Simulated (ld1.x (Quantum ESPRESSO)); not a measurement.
# Pseudopotential generation for bromine: TM, LDA (PW92)

Task: generate the file, and judge it by its errors in other configurations, its logarithmic derivatives, its ghosts and its cutoff.

Program: ld1.x (Quantum ESPRESSO) 7.5. Reference atom: LDA (PW92), scalar-relativistic, spherical and spin-unpolarised. All values are calculated.

## (1) Settings

Typed settings, in words:

* element: bromine (Br, Z = 35)
* type: norm-conserving Troullier–Martins (Kleinman–Bylander form)
* frozen core: [Ar] 3d10
* valence charge: 7
* reference configuration: 4s2 4p5
* partial waves: 4s (bound): rc 1.40 bohr; 4p (bound): rc 1.30 bohr
* local potential: all-electron potential smoothed inside 1.05 bohr (lloc = -1)
* core correction: not asked for

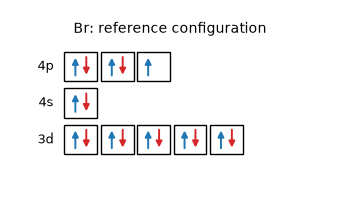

The outer shells as boxes. The arrows follow Hund's rule for the drawing; the calculation itself is spin-unpolarised.

An earlier all-electron run gives the scale for the radii.

All-electron outer shells of the reference configuration (LDA (PW92), scalar-relativistic, ld1.x):

```json
{"shell": "3p", "level (eV)": "-173.21", "outermost node (bohr)": "0.21", "outermost maximum (bohr)": "0.48"}
{"shell": "3d", "level (eV)": "-67.00", "outermost node (bohr)": "–", "outermost maximum (bohr)": "0.43"}
{"shell": "4s", "level (eV)": "-20.32", "outermost node (bohr)": "0.67", "outermost maximum (bohr)": "1.41"}
{"shell": "4p", "level (eV)": "-8.00", "outermost node (bohr)": "0.70", "outermost maximum (bohr)": "1.66"}
```

## (2) Generating the potential

Contents of Br.in:

```
 &input
   title='Br', zed=35., rel=1, dft='PW', iswitch=3,
   config='[Ar] 3d10 4s2 4p5',
   nld=2, rlderiv=1.55, eminld=-3.0, emaxld=5.0, deld=0.02
 /
 &inputp
   pseudotype=2, tm=.true., lloc=-1, rcloc=1.05,
   nlcc=.false.,
   file_pseudopw='Br.UPF', file_wfcaegen='ae.wfc', file_wfcncgen='nc.wfc', file_beta='beta', file_chi='chi'
 /
2
4S  1  0   2.00   0.00  1.40  1.40  0.0
4P  2  1   5.00   0.00  1.30  1.30  0.0
 &test
   configts(1)='4s2 4p5'
 /
```

On the command line:

```sh
ld1.x < Br.in > Br.out
```

What the program wrote to Br.out (without the banner and most projector matrices):

```text
     Program LD1 v.7.5
     --------------------------- All-electron run ----------------------------

     Br
     scalar relativistic calculation

     atomic number is 35.00
     dft =PW   lsd =0 sic =0 latt =0  beta=0.20 tr2=1.0E-14
     Exchange-correlation= PW
                           (   1   4   0   0   0   0   0)
     mesh =1213 r(mesh) =  98.95369 a.u. xmin = -7.00 dx = 0.01250
     1 Ry =  13.60569312 eV, c = 137.03599908

     n l     nl                  e(Ry)          e(Ha)          e(eV)
     1 0     1S 1( 2.00)      -977.2323      -488.6162    -13295.9230
     2 0     2S 1( 2.00)      -127.1924       -63.5962     -1730.5412
     2 1     2P 1( 6.00)      -112.2948       -56.1474     -1527.8491
     3 0     3S 1( 2.00)       -17.4334        -8.7167      -237.1933
     3 1     3P 1( 6.00)       -12.7305        -6.3652      -173.2070
     3 2     3D 1(10.00)        -4.9243        -2.4621       -66.9981
     4 0     4S 1( 2.00)        -1.4935        -0.7467       -20.3201
     4 1     4P 1( 5.00)        -0.5882        -0.2941        -8.0025

     final scf error:  6.0E-15 reached in  28 iterations

     Etot =   -5206.230783 Ry,   -2603.115391 Ha,  -70834.378358 eV

     Ekin =    5317.037020 Ry,    2658.518510 Ha,   72341.974020 eV
     Encl =  -12560.636766 Ry,   -6280.318383 Ha, -170896.169273 eV
     Eh   =    2214.854159 Ry,    1107.427080 Ha,   30134.626002 eV
     Exc  =    -177.485196 Ry,     -88.742598 Ha,   -2414.809107 eV

     normalization and overlap integrals

     s(1S/1S) =  1.000000  <r> =   0.0428  <r2> =    0.0025  r(max) =   0.0279
     s(2S/2S) =  1.000000  <r> =   0.1898  <r2> =    0.0425  r(max) =   0.1604
     s(2P/2P) =  1.000000  <r> =   0.1656  <r2> =    0.0336  r(max) =   0.1280
     s(3S/3S) =  1.000000  <r> =   0.5526  <r2> =    0.3514  r(max) =   0.4817
     s(3P/3P) =  1.000000  <r> =   0.5649  <r2> =    0.3742  r(max) =   0.4817
     s(3D/3D) =  1.000000  <r> =   0.5909  <r2> =    0.4336  r(max) =   0.4305
     s(4S/4S) =  1.000000  <r> =   1.6697  <r2> =    3.2053  r(max) =   1.4115
     s(4P/4P) =  1.000000  <r> =   2.1027  <r2> =    5.2238  r(max) =   1.6606

     ------------------------ End of All-electron run ------------------------

     --------------------- Generating NC pseudopotential ---------------------

      Generating local potential from pseudized AE potential:
      Matching radius rcloc =   1.0500

      Local pseudo, rcloc= 1.046 Estimated cut-off energy=    22.45 Ry

      Wfc   4S  rcut= 1.411  Using Troullier-Martins method

      Wfc   4P  rcut= 1.310  Using Troullier-Martins method

     ------------------- End of pseudopotential generation -------------------

     [... the all-electron block is printed once more ...]


     Computing logarithmic derivative in   1.55026
     Computing logarithmic derivative in   1.55026
     Computing the partial wave expansion
     R is outside the sphere for l=    0 j= 0.00
     R is outside the sphere for l=    1 j= 0.00

     ---------------------- Testing the pseudopotential ----------------------

     Br
     scalar relativistic calculation

     atomic number is 35.00   valence charge is  7.00
     dft =PW   lsd =0 sic =0 latt =0  beta=0.20 tr2=1.0E-14
     mesh =1213 r(mesh) =  98.95369 xmin = -7.00 dx = 0.01250

     n l     nl             e AE (Ry)        e PS (Ry)    De AE-PS (Ry)
     1 0     4S   1( 2.00)       -1.49350       -1.49351        0.00001
     2 1     4P   1( 5.00)       -0.58817       -0.58816       -0.00001

     eps = 1.2E-16  iter =  4

     Etot =   -5206.230783 Ry,   -2603.115391 Ha,  -70834.378358 eV
     Etotps =   -26.833161 Ry,     -13.416580 Ha,    -365.083751 eV

     Ekin =       8.586454 Ry,       4.293227 Ha,     116.824654 eV
     Encl =     -59.773757 Ry,     -29.886878 Ha,    -813.263392 eV
     Ehrt =      22.413096 Ry,      11.206548 Ha,     304.945699 eV
     Ecxc =      -4.919478 Ry,      -2.459739 Ha,     -66.932914 eV
     Epseu=       6.860525 Ry,       3.430263 Ha,      93.342202 eV

     ---------------------- End of pseudopotential test ----------------------
```

Wall time 2.1 s (1 thread of Intel Xeon Platinum 8488C, shared host). This counts the later configuration tests of the new file too.

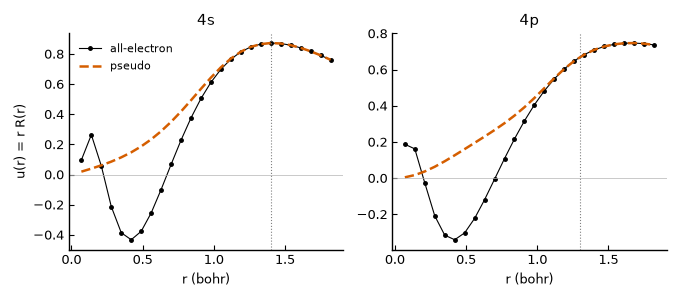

All-electron and pseudo partial waves (4s, 4p), with the matching radii dotted. The curves join 26 sampled radii, too few to resolve the innermost nodes.

(Continued in part 2 of 2.)
